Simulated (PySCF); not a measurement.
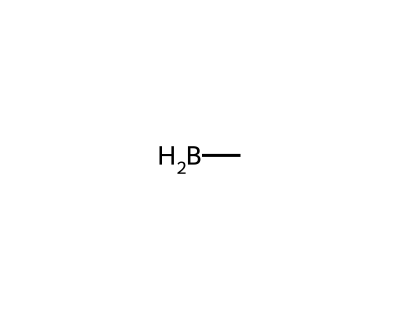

(Drawn from a calculation with PySCF.)

A structural formula.

Give its SMILES.

Answer. BC

What is the molecular formula?

Answer. CH5B.

An optimisation with PBE0-D3(BJ)/def2-SVP gave a structure of which point group?

Answer. Cs.

Timing: the PBE0-D3(BJ)/def2-SVP geometry optimisation behind this (7 atoms in its input) took 7.3 s (wall time) on one thread of Arm Neoverse V1, with a peak memory of 0.25 GiB. The host was shared with other jobs.
